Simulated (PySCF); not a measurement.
## CH$_{3}$NO$_{5}$S$_{2}$: NMR shielding calculation

- system: CH$_{3}$NO$_{5}$S$_{2}$
- method: GIAO PBE0/pcSseg-1 NMR shielding, non-relativistic, gas phase (PySCF 2.14.0)

The geometry comes from this level: GFN2-xTB, rigid scan. Figures and captions count atoms from 1; the log counts them from 0 in places.

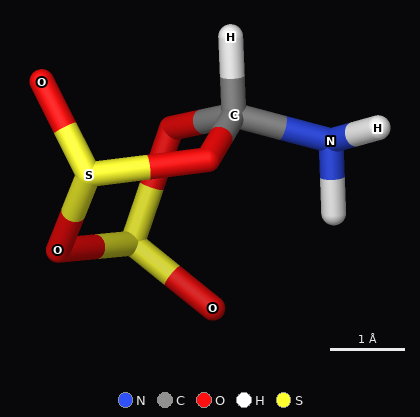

Figure 1. The structure as given in the input (stick view, seen at a tilt).

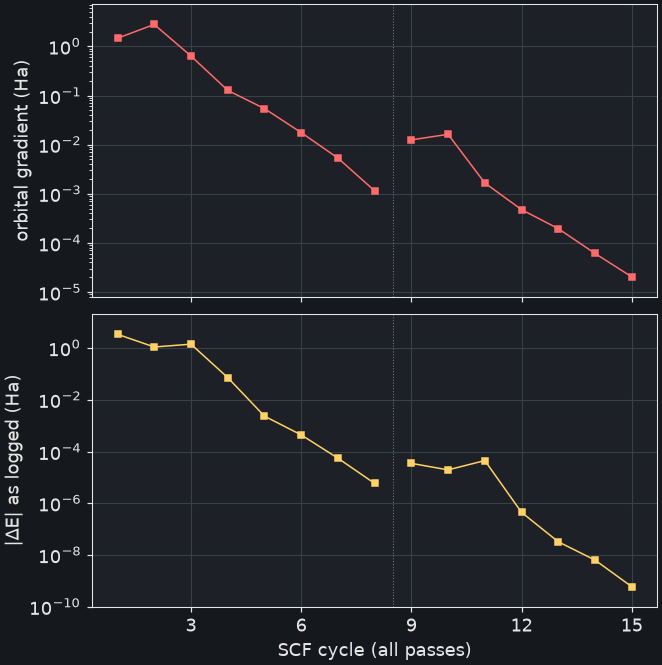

Figure 2. Convergence of the self-consistent field: orbital gradient and size of the energy change against the SCF cycle. The dotted line marks the change from a coarse to the final integration grid. The first 8 cycles use a coarse grid, the final grid takes over at cycle 9, and the field converges after 15 cycles in all.

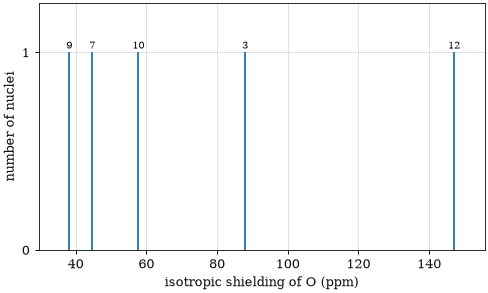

Figure 3. Isotropic shieldings of the oxygen nuclei in this fixed geometry, labelled by atom number; shielding grows to the right, so chemical shift grows to the left. The least shielded is O9 (38.2 ppm), the most shielded O12 (147.0 ppm).

The input and output of the run follow.

The input:
```
{"job": {"kind": "nmr", "xc": "PBE0", "basis": "pcSseg-1", "pop": false}, "charge": 0, "multiplicity": 1, "parts": [{"atoms": "0-5", "charge": 0, "multiplicity": 1}, {"atoms": "6-8", "charge": 0, "multiplicity": 1}, {"atoms": "9-11", "charge": 0, "multiplicity": 1}]}
N     -0.650258     0.147590     0.067222
C      0.505955    -0.662901    -0.004870
O      1.039829    -0.856171     1.255122
H     -1.357362    -0.315782     0.630650
H     -1.020603     0.340005    -0.853208
H      1.277546    -0.161536    -0.612006
O      0.877379    -3.347432     1.330112
S      0.319525    -2.044431     2.190078
O     -1.094998    -1.980022     1.965305
O      2.603930    -2.540921    -0.324188
S      1.247447    -2.969488    -0.199184
O      0.268899    -1.664863    -0.491382
```

The first line tells a small driver script what to run in PySCF; the rest is the geometry in Å.

Launch command:
```bash
OMP_NUM_THREADS=1 python <driver script> task.json out
```

Log:
```
coarse grid: 12688 points
cycle   1  E = -1265.6025082173  dE =  3.396e+00  |g| = 1.466e+00  |ddm| = 3.971e+00
cycle   2  E = -1264.5062208527  dE =  1.096e+00  |g| = 2.796e+00  |ddm| = 3.093e+00
cycle   3  E = -1265.9137701244  dE = -1.408e+00  |g| = 6.362e-01  |ddm| = 2.470e+00
cycle   4  E = -1265.9859360659  dE = -7.217e-02  |g| = 1.274e-01  |ddm| = 5.162e-01
cycle   5  E = -1265.9882693329  dE = -2.333e-03  |g| = 5.420e-02  |ddm| = 1.145e-01
cycle   6  E = -1265.9887081968  dE = -4.389e-04  |g| = 1.762e-02  |ddm| = 4.097e-02
cycle   7  E = -1265.9887633896  dE = -5.519e-05  |g| = 5.328e-03  |ddm| = 1.659e-02
cycle   8  E = -1265.9887692280  dE = -5.838e-06  |g| = 1.147e-03  |ddm| = 5.023e-03
final grid: 117848 points
cycle   9  E = -1266.0956778485  dE = -3.481e-05  |g| = 1.249e-02  |ddm| = 3.222e-02
cycle  10  E = -1266.0956583585  dE =  1.949e-05  |g| = 1.622e-02  |ddm| = 1.759e-02
cycle  11  E = -1266.0957029912  dE = -4.463e-05  |g| = 1.659e-03  |ddm| = 1.050e-02
cycle  12  E = -1266.0957034353  dE = -4.441e-07  |g| = 4.750e-04  |ddm| = 1.446e-03
cycle  13  E = -1266.0957034676  dE = -3.238e-08  |g| = 1.947e-04  |ddm| = 4.506e-04
cycle  14  E = -1266.0957034740  dE = -6.358e-09  |g| = 6.099e-05  |ddm| = 1.698e-04
cycle  15  E = -1266.0957034746  dE = -5.957e-10  |g| = 2.036e-05  |ddm| = 5.112e-05
converged SCF energy = -1266.0957034746

GIAO shielding tensors (ppm)
atom      isotropic    diamagn.    paramagn.     s11        s22        s33       span
  0 N      193.118     319.162    -126.043    156.429    191.484    231.443     75.014
  1 C      105.286     239.614    -134.328     90.800     98.012    127.046     36.246
  2 O       87.913     401.943    -314.030    -49.315    119.524    193.532    242.847
  3 H       28.353      33.303      -4.950     19.873     29.624     35.562     15.690
  4 H       30.340      32.912      -2.572     24.831     26.530     39.657     14.825
  5 H       25.499      30.759      -5.259     21.070     24.028     31.400     10.330
  6 O       44.687     407.020    -362.333    -89.684     28.420    195.326    285.010
  7 S      -26.732    1052.277   -1079.009   -286.328    -90.012    296.145    582.473
  8 O       38.203     399.377    -361.175   -135.123     21.049    228.682    363.805
  9 O       57.739     395.257    -337.517    -68.903     32.122    209.999    278.902
 10 S       27.654    1049.189   -1021.535   -199.791    -99.587    382.340    582.131
 11 O      147.038     399.219    -252.181     39.800    151.132    250.182    210.382
```

Summary:

| quantity | value |
| --- | --- |
| outcome | converged |
| total energy | −1266.095703 hartree |
| HOMO | −7.68 eV |
| LUMO | −1.41 eV |
| dipole moment | 1.45 D |
| isotropic shielding, N | 193.1 ppm |
| isotropic shielding, C | 105.3 ppm |
| isotropic shielding, O | 38.2 to 147.0 ppm |
| isotropic shielding, H | 25.5 to 30.3 ppm |
| isotropic shielding, S | −26.7 to 27.7 ppm |
| hardware | 1 CPU thread, shared host |
| wall time | 41 s |
| peak memory | 0.83 GiB |

Hardware used: one thread of Intel Xeon at 2.7 GHz. The machine was shared with other jobs.
